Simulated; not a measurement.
**Run report: Cs₃Bi, single-point calculation**

System: Cs₃Bi (Fm-3m, 4 atoms in the cell).
Method: DFT, PBE, plane waves, PAW, no spin polarisation.

The structure was built on a prototype by a generator. The geometry comes from this level: r2SCAN. It belongs to a series of runs on one base structure; here: drawn settings. Figures and captions count atoms from 1; the log counts them from 0 in places.

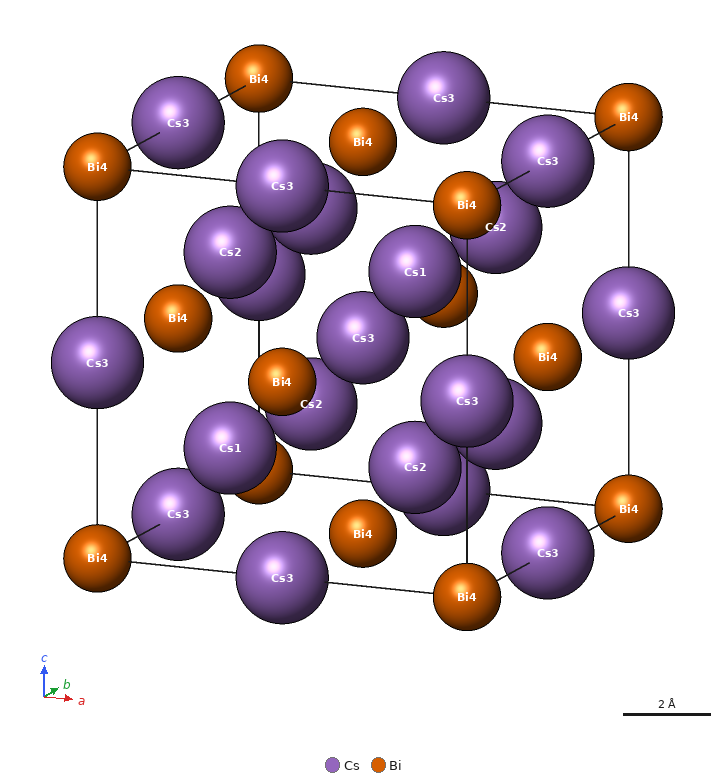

**Figure 1.** The structure as given in the input (spheres-only view of the cell 4 times as large as that of the calculation, set on its symmetry axes, seen slightly off an axis; atoms are numbered from 1 in the order of the input).

### The input
```yaml
crystal:
  lattice:
    - [0.0, 4.6802265268, 4.6802265268]
    - [4.6802265268, 0.0, 4.6802265268]
    - [4.6802265268, 4.6802265268, 0.0]
  atoms:
    - { symbol: Cs, position: [0.25, 0.25, 0.25] }
    - { symbol: Cs, position: [0.75, 0.75, 0.75] }
    - { symbol: Cs, position: [0.5, 0.5, 0.5] }
    - { symbol: Bi, position: [0.0, 0.0, 0.0] }
kpoints:
  mp_grid: { grid: [4, 4, 4] }
hamiltonian:
  xc: pbe
scf:
  occupations: { method: fixed }
output:
  optics:
    e_range: [2, 20]
    de: 0.2
    sigma: 0.05
    scissors: 0.3
    scheme: fermi_dirac
    bands: scf
```

Machine: 4 threads of Arm Neoverse V1, 24 GiB of memory available, shared host.

Launched with:
```bash
dft run input.yaml --threads 4 --pin off --max-ram 3686MiB --backend cpu --events-out ev --progress --plain --runs-dir out
```

### The program's output
```
Engine: dft, aarch64-unknown-linux-gnu
Pseudopotentials: kind: paw
Pseudopotential: Cs, paw, valence charge 9, recommended cutoff 420 eV (normal), Cs.paw
Pseudopotential: Bi, paw, valence charge 15, recommended cutoff 420 eV (normal), Bi.paw
Functional definition: PBE
  parameter kappa = 0.804
  parameter beta = 0.06672455060314922
  exchange = pbe_x(kappa = kappa, mu = beta*pi^2/3)
  correlation = pbe_c(beta = beta)
Crystal: 4 atoms, lattice volume = 205.036 Å³
Basis set: ecut = 420 eV, 4015 PW (Γ)
Bands: 26, of which v1, the nominal top of the filled ones, is band 21 counted from 1 (20 counted from 0)
Symmetry: 48 space group operations
Space group: Fm-3m (ITA 225), of the structure as read, at distance tolerance 5.9e-5 Å
k-points: 8 of 64
Non-local potential: Cs, projectors of the file, l = 0: 3, l = 1: 2, l = 2: 2, l = 3: 2
Non-local potential: Bi, projectors of the file, l = 0: 2, l = 1: 2, l = 2: 2, l = 3: 2
PAW form: soft (Blöchl's): semilocal exchange-correlation on the pseudo side does not see the compensation charge
PAW one-centre angular grid: Cs, 194 points (default); XC on 64 Gauss nodes
PAW one-centre angular grid: Bi, 590 points (default); XC on 64 Gauss nodes
Initial density: superposition of atomic densities (neutral atoms: chi_scale 0, normalization atom), corrected by the library's trained network
Initial wavefunctions: pseudopotential atomic-orbital guess
Functional: x = pbe(κ = 0.804, μ = 0.2195149727645171), c = pbe(β = 0.06672455060314922)
SCF iter   1: F=—  HF=-29410.130439 eV  |F-HF|=—  |Δ(HF+E_count)|=         —  Δρ=1.53e-3  dr2=2.27e-2  ethr=1.77e-3  ⟨swp⟩=5.9  Hψ=819  notcnv=0  defer=16
preconditioner: auto → Resta (q_TF=auto, 2.095 Å⁻¹)  ε∞=2.8  [insulator: Δε(μ)=0.384 eV  Ē_g=9.789 eV  n_scr=26 (ndim 8)  ℏωp=13.2 eV  f_vac=0.000  ε∞_Penn≈2.8]
SCF iter   2: F=—  HF=-29410.127655 eV  |F-HF|=—  |Δ(HF+E_count)|=   2.78e-3  Δρ=5.86e-4  dr2=8.98e-4  ethr=5.41e-5  ⟨swp⟩=2.8  Hψ=395  notcnv=0  defer=20
SCF iter   3: F=—  HF=-29410.127575 eV  |F-HF|=—  |Δ(HF+E_count)|=   7.99e-5  Δρ=2.85e-4  dr2=2.36e-4  ethr=2.14e-6  ⟨swp⟩=2.0  Hψ=356  notcnv=0  defer=20
SCF iter   4: F=—  HF=-29410.127648 eV  |F-HF|=—  |Δ(HF+E_count)|=   7.23e-5  Δρ=7.91e-5  dr2=1.48e-5  ethr=5.61e-7  ⟨swp⟩=2.8  Hψ=337  notcnv=0  defer=18
SCF iter   5: F=—  HF=-29410.127699 eV  |F-HF|=—  |Δ(HF+E_count)|=   5.19e-5  Δρ=1.34e-5  dr2=6.65e-7  ethr=3.53e-8  ⟨swp⟩=2.0  Hψ=313  notcnv=0  defer=14
SCF iter   6: F=—  HF=-29410.127603 eV  |F-HF|=—  |Δ(HF+E_count)|=   9.60e-5  Δρ=1.97e-6  dr2=1.39e-8  ethr=1.58e-9  ⟨swp⟩=2.0  Hψ=341  notcnv=0  defer=13
SCF iter   7: F=—  HF=-29410.127603 eV  |F-HF|=—  |Δ(HF+E_count)|=  1.78e-10  Δρ=4.69e-7  dr2=5.98e-10  ethr=3.31e-11  ⟨swp⟩=2.0  Hψ=357  notcnv=0  defer=13
SCF iter   8: F=-29410.127603 eV  HF=-29410.127603 eV  |F-HF|=1.09e-11  |Δ(HF+E_count)|=  5.82e-11  Δρ=7.20e-8  dr2=8.85e-12  ethr=1.00e-12  ⟨swp⟩=10.4  Hψ=1316  notcnv=0
SCF 1 converged in 8 iterations: F = -29410.127603 eV  dr2 = 8.85e-12
  greatest PAW one-centre occupation: 0.986 electrons in one spin orbital (limit 2), on the Bi atom at site 3 (counted from 0), in its partial waves of l = 2
```

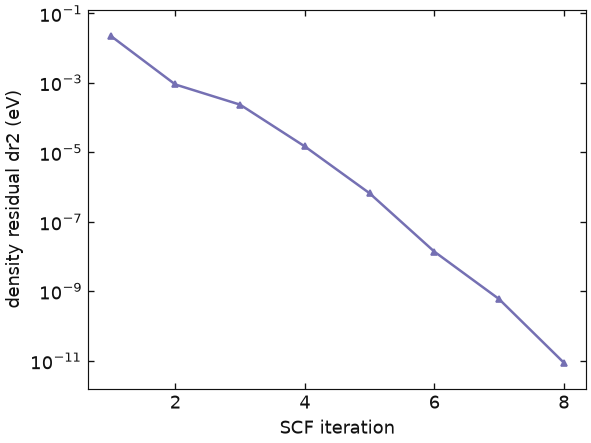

**Figure 2.** Convergence of the self-consistent field: density residual dr2 against the SCF iteration. The residual falls at every step.

```
Optics k sum: 0 of 8 k-points
Optics k sum: 1 of 8 k-points
Optics k sum: 2 of 8 k-points
Optics k sum: 3 of 8 k-points
Optics k sum: 4 of 8 k-points
Optics k sum: 5 of 8 k-points
Optics k sum: 6 of 8 k-points
Optics k sum: 7 of 8 k-points
Optics k sum: 8 of 8 k-points
Optics k sum: 0 of 8 k-points
Optics k sum: 1 of 8 k-points
Optics k sum: 2 of 8 k-points
Optics k sum: 3 of 8 k-points
Optics k sum: 4 of 8 k-points
Optics k sum: 5 of 8 k-points
Optics k sum: 6 of 8 k-points
Optics k sum: 7 of 8 k-points
Optics k sum: 8 of 8 k-points
NSCF: frozen V_eff on 1 k-points
SCF converged after 8 iterations
Free energy (F): -29410.127603 eV
Harris-Foulkes:  -29410.127603 eV  (|F-HF|=1.09e-11)
Internal energy: -29410.127603 eV  (E = F + TS)
E sigma→0 (E₀):  -29410.127603 eV
Fermi energy:    6.091685 eV
--- Per-component energies (eV) ---
  E_band       = -287.901935
  E_kinetic    = 730.705701
  E_local      = -2617.434133  (includes V_loc(G=0)·N_el)
  E_nonlocal   = 648.667956
  E_hartree    = 911.474842
  E_xc         = -673.721893
  E_vxc        = -523.334474  (∫ρ·V_xc dr)
  E_paw        = -25864.349559  (= ΣΔE_a)
  E_vpaw       = -349.456132  (= ΣTr[D̂ρ^β])
  E_aug_tail   = -0.000448  (compensation charges beyond the density's cutoff)
  E_ewald      = -2545.470068
  E_smearing   = -0.000000  (= −TS)
  E_closure    = 0.000000  (closes the sum)
  Σ components = -29410.127603   (vs F -29410.127603, Δ=0.00e0)
--- Band table (eV; the first three rows and the last of 8) ---
  k-point 0: bands = ["-17.4209", "-16.5427", "-16.5079", "-14.8595", "-14.8595", "-14.8595", "-14.8533", "-14.8533", "-4.3491", "-4.3491", "-4.3491", "-3.5529", "-3.5529", "-3.5529", "-3.2026", "-3.2026", "-3.2026", "-2.8027", "5.7102", "5.7102", "5.7102", "6.4183", "7.2683", "7.2683", "9.1636", "9.1636"]
  k-point 1: bands = ["-17.4157", "-16.5416", "-16.5155", "-14.8595", "-14.8595", "-14.8590", "-14.8533", "-14.8533", "-4.3801", "-4.3800", "-4.3800", "-3.5224", "-3.5008", "-3.5008", "-3.3676", "-3.2225", "-3.2225", "-2.6009", "5.2859", "5.6552", "5.6552", "7.6823", "7.8877", "7.8877", "8.4827", "8.9725"]
  k-point 2: bands = ["-17.4105", "-16.5346", "-16.5292", "-14.8594", "-14.8594", "-14.8584", "-14.8533", "-14.8533", "-4.4210", "-4.4078", "-4.4078", "-3.4770", "-3.4478", "-3.4478", "-3.4455", "-3.2460", "-3.2460", "-2.4991", "5.2593", "5.6471", "5.6471", "8.3266", "8.6152", "8.6152", "8.6563", "9.0908"]
  k-point 7: bands = ["-17.4071", "-16.5340", "-16.5340", "-14.8594", "-14.8588", "-14.8588", "-14.8533", "-14.8532", "-4.5391", "-4.3788", "-4.3788", "-3.6180", "-3.5343", "-3.2983", "-3.2983", "-3.2591", "-3.2523", "-2.4590", "5.5642", "5.5642", "5.9079", "7.6319", "8.1671", "8.1671", "8.4698", "8.8927"]
```

### File optics_head.txt
```
# E[eV]	eps2_xx	eps2_yy	eps2_zz	eps2_xy	eps2_xz	eps2_yz	eps1_xx	eps1_yy	eps1_zz	eps1_xy	eps1_xz	eps1_yz	loss_summed_bands_xx	loss_summed_bands_yy	loss_summed_bands_zz
# format = dft-optics/6
# eps_inf(xx yy zz) = 7.349608 7.349608 7.349608
# eps_inf_bands = summed_by_request
# eps_inf_summed_bands(xx yy zz) = 7.349608 7.349608 7.349608
# k_sum = mesh_cells
# eps2_relative_error = 0.0072
# eps_inf_relative_error = 0.0037
# f_sum_n_eff(xx yy zz) = 11.081614 11.081614 11.081614 of n_electrons = 42.000000
# f_sum_n_eff_momentum_only(xx yy zz) = 9.862460 9.862460 9.862460
# loss_f_sum_n_eff(xx yy zz) = 11.878153 11.878153 11.878153
# perfect_screening_sum(xx yy zz) = 0.863938 0.863938 0.863938
# perfect_screening_sum_on_rows(xx yy zz) = 0.102885 0.102885 0.102885
# the maxima of the summed bands' own loss function (the loss_summed_bands columns) are measured between the rows too: peak_sampling_summed_bands says what part of their heights the rows count for, and missed_extrema_summed_bands lists those of which they count for under four fifths, the half width
# peak_sampling_summed_bands_xx(least_part_sampled least_sampled_at_ev n_extrema n_missed) = 0.000000e0 5.780438343619689 8 2
# missed_extrema_summed_bands_xx_0(kind at_ev weight_ev part_sampled) = pole 5.780438343619689 4.678648e0 0.000000e0
# missed_extrema_summed_bands_xx_1(kind at_ev height curvature_half_width_ev lorentzian_area_ev part_sampled) = finite 14.489200421752523 2.319993e6 7.682609e-7 5.599448e0 7.417945e-11
# peak_sampling_summed_bands_yy(least_part_sampled least_sampled_at_ev n_extrema n_missed) = 0.000000e0 5.7804383436196884 8 2
# missed_extrema_summed_bands_yy_0(kind at_ev weight_ev part_sampled) = pole 5.7804383436196884 4.678648e0 0.000000e0
# missed_extrema_summed_bands_yy_1(kind at_ev height curvature_half_width_ev lorentzian_area_ev part_sampled) = finite 14.489200421752525 2.319993e6 7.682609e-7 5.599448e0 7.417945e-11
# peak_sampling_summed_bands_zz(least_part_sampled least_sampled_at_ev n_extrema n_missed) = 0.000000e0 5.7804383436196884 8 2
# missed_extrema_summed_bands_zz_0(kind at_ev weight_ev part_sampled) = pole 5.7804383436196884 4.678648e0 0.000000e0
# missed_extrema_summed_bands_zz_1(kind at_ev height curvature_half_width_ev lorentzian_area_ev part_sampled) = finite 14.489200421752527 2.319993e6 7.682609e-7 5.599448e0 7.417945e-11
# n_bands = 26
# the loss_summed_bands columns' heights are not shown to be converged in n_bands (the SCF's count)
# valid_up_to_ev = 2.461344
# loss_band_truncation_warned_of = loss_summed_bands_xx loss_summed_bands_yy loss_summed_bands_zz
# least_direct_gap_ev = 7.080305e-1 at k(fractional) = 0.000000 0.000000 0.000000, k_point = 0, channel = 0, bands = 20 21 (counted from 0)
# evaluated_top_ev = 28.000000
# all_electron_strengths = true
```

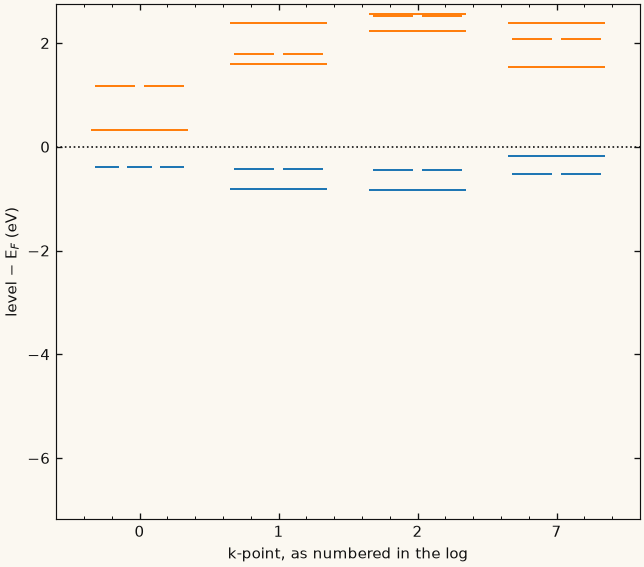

**Figure 3.** Kohn–Sham levels near the Fermi level (dotted) at the few k-points that the log prints; levels within 0.02 eV of each other stand side by side. Among these points the highest filled and lowest empty levels are 0.51 eV apart; the gap on the full mesh, 0.33 eV, has an edge at a point that isn't printed.

### Summary

- outcome: converged
- space group (tolerance 0.01 Å): Fm-3m (225)
- electrons treated: 42
- free energy: −29410.1276 eV
- Fermi energy: 6.092 eV
- gap on the k-point mesh: 0.33 eV
- wall time: 17 s (CPU time 66 s)
- peak memory: 0.78 GiB

### Notes

Settings chosen away from the usual ones: drawn settings. Spin–orbit coupling is left out, which matters for Bi.
